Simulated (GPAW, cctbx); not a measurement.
# Be2Cu3P: deformation density and structure factors from DFT

Aim: compute the bonding part of the density of Be2Cu3P, find which reflections carry it, and see how it biases an ordinary refinement.

The cell comes from substitution in a known structure type and wasn't matched to any measured phase. All numbers below are calculated.

### 1. Find the equilibrium geometry

The density hangs on the geometry, so cell and atoms are relaxed first, with the symmetry held. The cutoff is set higher than for the density because stress converges slowly with plane waves.

Settings: GPAW 26.7.0, PBE, 570 eV, 5×5×5 k-points, Fermi–Dirac width 0.1 eV, BFGS to 0.03 eV/Å.

```text
cell
1.0
     2.212000000    1.277098795    3.268000000
    -2.212000000    1.277098795    3.268000000
     0.000000000   -2.554197591    3.268000000
Cu P Be
3 1 2
Direct
0.500000000 0.000000000 0.000000000
0.000000000 0.500000000 0.000000000
0.000000000 0.000000000 0.500000000
0.000000000 0.000000000 0.000000000
0.620333333 0.620333333 0.620333333
0.379666667 0.379666667 0.379666667
```

```console
$ OMP_NUM_THREADS=1 mpirun -n 4 gpaw python run.py > gpaw.log
```

```text
BFGS:    0      -19.642992        3.966405
BFGS:    1      -20.160222        3.445943
BFGS:    2      -21.213537        2.199098
BFGS:    3      -21.856658        1.134491
...
BFGS:   10      -22.182965        0.045659
BFGS:   11      -22.183186        0.031566
BFGS:   12      -22.183222        0.029541
cell  4.5271 4.5271 4.5271  64.55 64.55 64.55
volume 72.144 A^3, largest force 0.027 eV/A, largest stress 0.08 GPa
```

The cell moved far, while the k-mesh and basis were chosen for the start, so the final shape may be somewhat biased.

After 12 steps the volume has changed by +30.2 % and the energy by -2.540 eV; the largest stress left is 0.08 GPa. It took 1.8 min on 4 cores of Arm Neoverse V1 (shared host), peak memory 0.89 GiB.

Relaxed structure: R-3m (no. 166), a = 4.8345 Å, b = 4.8345 Å, c = 10.6928 Å, α = 90.00°, β = 90.00°, γ = 120.00°.

```csv
atom,mult.,x,y,z
Cu1,9,2/3,5/6,5/6
P1,3,0,0,0
Be1,6,1/3,2/3,0.2894
```

### 2. The all-electron density

X-rays see the whole electron density, so the PAW density is rebuilt with its core regions. Subtracting spherical free atoms from the same code cancels the cores and leaves the deformation density Δρ, the part due to bonding.

Settings: PBE, 450 eV, 6×6×6 k-points, Fermi–Dirac width 0.1 eV; primitive cell of 6 atoms.

```console
$ OMP_NUM_THREADS=1 mpirun -n 4 gpaw python run.py > gpaw.log
```

```text
|iter:   1|       0s |  -27.636918 | +0.55 |       |
|iter:   2|       1s |  -24.550204 | -1.22 | -0.79 |
|iter:   3|       2s |  -22.260609 | -0.95 | -0.96 |
...
|iter:   8|       7s |  -22.086727c| -5.99 | -3.58 |
|iter:   9|       8s |  -22.086727c| -7.18 | -4.01c|
|iter:  10|       9s |  -22.086725c| -7.75c| -4.35c|
```

```text
grid (48, 48, 48)  electrons 110.000  moved by bonding 1.120 e
deformation density beyond 0.5 A of the nuclei: max 0.078, min -0.297 e/A^3
atom        x       y       z   Voronoi charge  moment
Cu1    0.5000  1.0000  0.0000      0.062       0.00
Cu2    0.0000  0.5000  0.0000      0.062       0.00
Cu3    0.0000  0.0000  0.5000      0.062       0.00
P 4    0.0000  0.0000  0.0000     -0.174       0.00
Be5    0.6227  0.6227  0.6227     -0.006       0.00
Be6    0.3773  0.3773  0.3773     -0.006       0.00
mean inner potential of superposed free atoms 18.671 V
total magnetic moment 0.000 muB
```

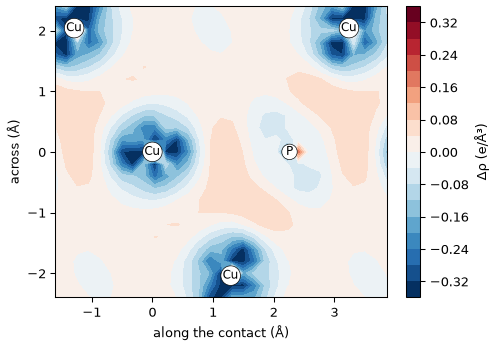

Deformation density in a plane through the shortest contact of the Cu atom at the origin; red gains electrons, blue loses them.

P gains most (-0.17 e) and Cu loses most (+0.06 e); P is the most electronegative element, but the order of the others doesn't follow electronegativity. Such charges fall far short of formal ones, since overlapping free atoms already put density on their neighbours. Along the shortest contact from the Cu atom at the map's origin, Cu–P at 2.26 Å, Δρ is +0.07 e/Å³ at the midpoint and highest, +0.08, 1.24 Å from Cu (points within 0.5 Å of a nucleus left out): a modest build-up. At the midpoints of other shortest contacts it is +0.04 (Cu–Cu, 2.42 Å), +0.02 (Be–Be, 2.62 Å), +0.03 (Cu–Be, 2.65 Å) and +0.01 (P–Be, 2.83 Å) e/Å³. Point values carry grid noise of about 0.01 e/Å³. The run needed 10 iterations, 17 s.

### 3. Structure factors

The Fourier components of Δρ, added to those of the free atoms, give the static X-ray structure factors; the Mott–Bethe relation turns them into the Fourier components V of the potential that fast electrons feel.

```text
static structure factors of the conventional cell: F in electrons, V (Mott-Bethe) in volts
   h  k  l      d  |F| table  |F| free   |F| DFT   change   |V| free  |V| DFT  change %
   1  0  1  3.8986   103.592   103.340   103.219   -0.121     3.684    3.723      1.1
   0  0  3  3.5643   185.240   184.372   183.511   -0.861     4.145    4.377      5.6
   1  0 -2  3.2963    40.740    40.392    39.955   -0.436     0.211    0.311     47.7
   1  1  0  2.4172    27.222    26.646    25.914   -0.732     1.070    0.979     -8.5
   1  0  4  2.2531    50.255    49.749    48.830   -0.919     1.743    1.842      5.7
   2  0 -1  2.0544   177.078   175.548   173.828   -1.720     5.154    5.308      3.0
   1  1  3  2.0006   100.519   100.069    99.212   -0.857     4.081    4.154      1.8
   2  0  2  1.9493   221.113   219.675   217.846   -1.829     7.002    7.149      2.1
   1  0 -5  1.9045    99.207    98.752    97.536   -1.216     3.948    4.041      2.4
   0  0  6  1.7821   210.875   209.531   207.543   -1.989     6.349    6.483      2.1
   2  0 -4  1.6482   193.358   192.197   190.797   -1.400     5.168    5.249      1.6
   2  1  1  1.5654    75.523    75.197    74.740   -0.457     2.055    2.078      1.2
   2  1 -2  1.5174    31.469    31.151    30.921   -0.230     0.495    0.506      2.3
   2  0  5  1.4960   136.039   135.149   134.478   -0.671     2.972    3.003      1.1
```

The largest X-ray change is -1.99 e on 006, 0.9 % of |F|. For electrons V goes as (Z − F)/g², so a change of F counts against Z − F, which is small at low angle and wherever the atoms' terms cancel: |V| of 1 0 -2 moves by +47.7 % (0.21 to 0.31 V) against -1.1 % in |F|. The last three rows still change by up to 0.67 e; the table stops while the angles are still low. The tabulated Hartree–Fock atoms differ from the free DFT atoms by up to 1.53 e, so the choice of reference atom matters too.

### 4. The functional ladder

The same geometry is run with other functionals, to see whether the bonding signal is larger than the spread between approximations. Free atoms are LDA for LDA and PBE otherwise. Any other changed setting is in the row's label.

```csv
run,ΔF 006 (e),ΔF 202 (e),ΔF 2 0 -1 (e),q(P) (e),moved (e),time
PBE,-1.989,-1.829,-1.720,-0.174,1.120,17 s
LDA,-2.028,-1.841,-1.704,-0.163,1.117,17 s
revPBE,-1.957,-1.807,-1.691,-0.178,1.113,17 s
```

At the base's settings ΔF(006) spans -2.028 to -1.957 e, a spread of 4 % of the PBE value; over the three listed reflections the spread is at most 4 %, so sign and size hold across the functionals. Times are from shared hosts.

### 5. What a spherical-atom refinement makes of it

Routine crystallography fits spherical atoms. To see the bias, intensities are simulated from tabulated atoms plus the DFT change ΔF, so that bonding alone can misfit (2414 reflections of the full sphere, merged to the counts below, to 0.5 Å, 1 % proportional noise plus counting noise, assumed isotropic U as listed, Δρ smeared by the mean U) and refined with cctbx over different ranges.

```csv
range,data,R1,GooF,U Cu1 (true 0.0067),U P1 (true 0.0083),U Be1 (true 0.0112),largest shift (Å),"Δρ max, min (e/Å³)"
all data,252,0.0044,1.17,0.0066,0.0082,0.0114,0.0004,"0.24, -0.22"
"low resolution, d > 0.84",60,0.0038,1.38,0.0062,0.0077,0.0107,0.0007,"0.10, -0.08"
"high order, d < 0.75",169,0.0046,0.97,0.0067,0.0083,0.0115,0.0005,"0.12, -0.10"
"occupancies free, d > 0.7",101,0.0040,1.37,0.0065,0.0081,0.0110,0.0014,"0.18, -0.11"
```

With all data GooF is 1.17, diluted by the many high-angle data; the misfit shows at low resolution; the top residual peak lies 1.40 Å from Cu and 1.40 Å from Cu, between them. U of Cu1 is off by -7 % at low resolution and by +0 % from high-order data, where mostly the cores scatter (GooF 0.97). With Cu1 held at 1 and the scale free, the other occupancies refine to P1 1.002(0.003) and Be1 0.996(0.011), within three s.u. of full.

### 6. Answer

Bonding moves 1.12 e in the primitive cell of Be2Cu3P and changes the structure factors of the conventional cell in the table above by at most 1.99 e (006, 0.9 %), and among reflections above 2 % of the strongest by up to 2.7 % (110). The shortest bond, Cu–P, has Δρ = +0.07 e/Å³ at its midpoint. At the base's settings ΔF(006) spans -2.028 to -1.957 e, a spread of 4 % of the PBE value; over the three listed reflections the spread is at most 4 %, so sign and size hold across the functionals. With all data GooF is 1.17, diluted by the many high-angle data. Limits: static density, frozen cores, no spin–orbit coupling.

[Outputs are excerpts: Python notices, other lines and further rows are left out; steps that failed or that the build refused (PBEsol, TPSS) are not shown.]

[Logs are printed without paths, hosts, clocks, repeated set-up lines and the standing remarks that a program may print on its own settings, such as how far it seeks lower states.]
